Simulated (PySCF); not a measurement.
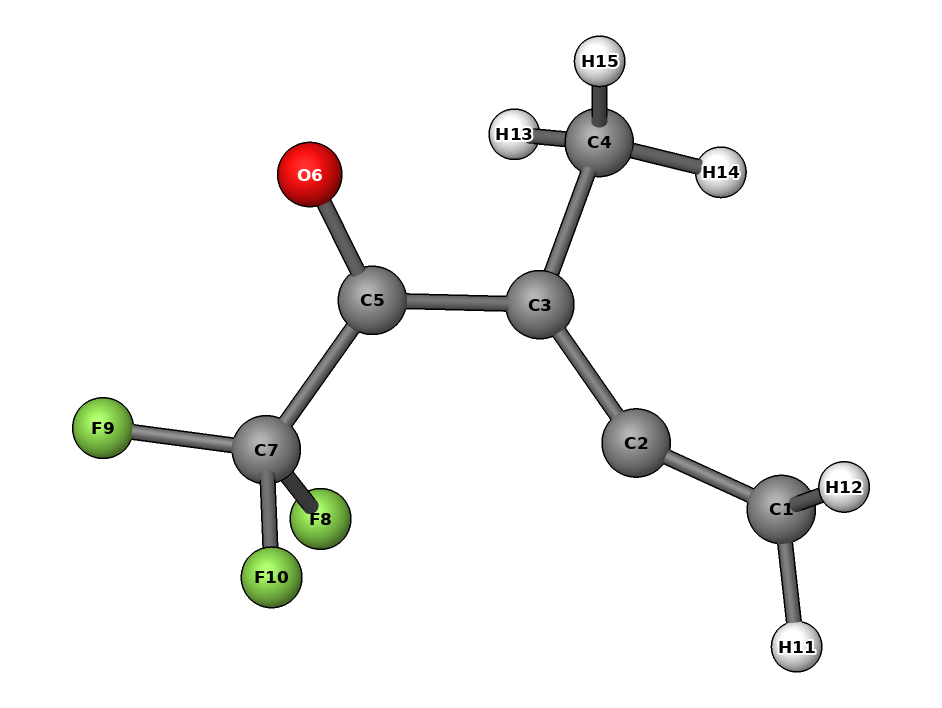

The questions are on isotropic NMR shieldings of the H atoms. Geometry: a frame of a GFN2-xTB molecular-dynamics simulation, not a minimum. Method: GIAO PBE0/pcSseg-1 NMR shielding, non-relativistic, gas phase (PySCF 2.14.0).

Give the isotropic NMR shieldings of the H atoms atom by atom.

| atom | σ (ppm) |
| --- | --- |
| H11 | 25.92 |
| H12 | 24.65 |
| H13 | 29.12 |
| H14 | 29.33 |
| H15 | 28.81 |

Time and hardware: the PBE0/pcSseg-1 NMR shielding run behind this (15 atoms in its input) needed 81 s of wall time on one thread (processor not recorded).
